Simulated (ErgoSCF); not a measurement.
**UHF/6-311G(d) run of CH2BCl (SMILES B[C]Cl)**

What is the vertical ionisation energy of CH2BCl at UHF/6-311G*? 

Program for the calculation: ErgoSCF 3.8.

### Step 1. The molecule

CH2BCl has 5 atoms, charge 0, and is taken as a triplet. As SMILES, `B[C]Cl`. The coordinates come from a GFN2-xTB relaxation.

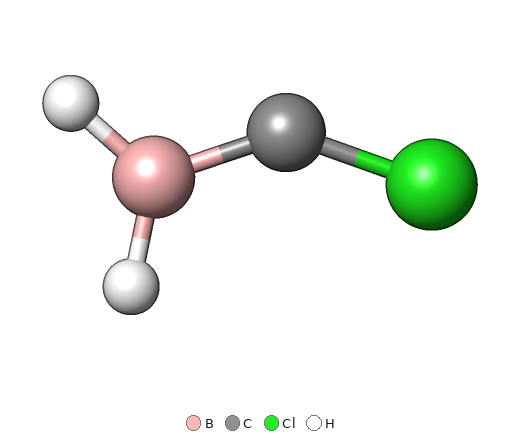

The structure, seen from a chosen angle (boron pink, carbon grey, chlorine green, hydrogen white).

### Step 2. The energy at UHF/6-311G(d)

File geom.xyz:

```xyz
5
CH2BCl
B      0.414180     0.139370    -0.472520
C     -0.487440     0.280880     0.684730
Cl    -1.470630    -0.583120     1.652980
H      0.575730    -0.915570    -0.969770
H      0.968160     1.078440    -0.895430
```

Launch:

```sh
$ ergo -m geom.xyz -e 'set_nthreads("env")' -e 'scf.max_number_of_iterations = 150' -e 'spin_polarization = 2' -e 'tmpdir = "."' -e 'basis = "6-311Gs"' -e 'scf.output_mulliken_pop = 1' -e 'run "HF"'
```

Standard output:

```text
[...]
INSC SCF_general constructor, number of basis functions: 68
[...]
INSC Energy   1 =       -270.29860972273
[...]
INDE PURIFICATION CONVERGED after 41 iterations
[...]
INDE PURIFICATION CONVERGED after 61 iterations
[...]
INDE PURIFICATION CONVERGED after 41 iterations
[...]
INDE E(LUMO) - E(HOMO) <=          0.57846345447 =         15.74079256398 eV
[...]
INSC Energy  20 =       -523.13120195261  ( diff     -0.000000000006821 )
[...]
RESC CONVERGED after  20 iterations.
RESC FINAL ENERGY:       -523.13120195261
RESC FINAL <S2> =          2.01860288738
[...]
INSC SCF: dipole_moment_x [atomic units] =       0.04383602
INSC SCF: dipole_moment_y [atomic units] =      -0.00821947
INSC SCF: dipole_moment_z [atomic units] =      -0.05637671
[...]
```

It took 71 s on 1 thread of Intel Xeon at 2.50GHz (Skylake/Cascade Lake), shared host; peak memory 0.27 GiB.

### Step 3. The doublet cation, same level

File molecule.xyz:

```xyz
5

B      0.414180     0.139370    -0.472520
C     -0.487440     0.280880     0.684730
Cl    -1.470630    -0.583120     1.652980
H      0.575730    -0.915570    -0.969770
H      0.968160     1.078440    -0.895430
```

Launch:

```sh
$ ergo -m molecule.xyz -e 'set_nthreads("env")' -e 'scf.max_number_of_iterations = 150' -e 'spin_polarization = 1' -e 'scf.output_mulliken_pop = 1' -e 'tmpdir = "."' -e 'charge = 1' -e 'basis = "6-311Gs"' -e 'run "HF"'
```

Standard output:

```text
[...]
INSC SCF_general constructor, number of basis functions: 68
[...]
INSC Energy   1 =       -264.44028534955
[...]
INDE PURIFICATION CONVERGED after 82 iterations
[...]
INDE PURIFICATION CONVERGED after 61 iterations
[...]
INDE PURIFICATION CONVERGED after 41 iterations
[...]
INDE E(LUMO) - E(HOMO) <=          0.56621301193 =         15.40744103880 eV
[...]
INSC Energy  28 =       -522.79126456696  ( diff     -0.000000000002501 )
[...]
RESC CONVERGED after  28 iterations.
RESC FINAL ENERGY:       -522.79126456696
RESC FINAL <S2> =          0.77674135872
[...]
INSC SCF: dipole_moment_x [atomic units] =      -1.03126499
INSC SCF: dipole_moment_y [atomic units] =      -0.13024363
INSC SCF: dipole_moment_z [atomic units] =       1.23585472
[...]
```

Run time: 92 s. Hardware: 1 thread of Intel Xeon at 2.50GHz (Skylake/Cascade Lake), shared host; peak memory 0.27 GiB.

### Step 4. What came out

Level: UHF/6-311G*.

| quantity | value |
| --- | --- |
| triplet CH2BCl: total energy | -523.13120 Eh |
| triplet CH2BCl: dipole moment | 0.18 D |
| triplet CH2BCl: ⟨S²⟩ | 2.019 |
| doublet cation: total energy | -522.79126 Eh |
| doublet cation: ⟨S²⟩ | 0.777 |
| vertical ionisation energy (to the doublet cation) | 9.250 eV |

Removing an electron at fixed nuclei costs 9.25 eV (893 kJ/mol). Mulliken charges (triplet CH2BCl) run from -0.20 on C2 to +0.09 on B1. Mulliken charges (doublet cation) run from +0.09 on B1 to +0.38 on Cl3; they depend strongly on the basis.
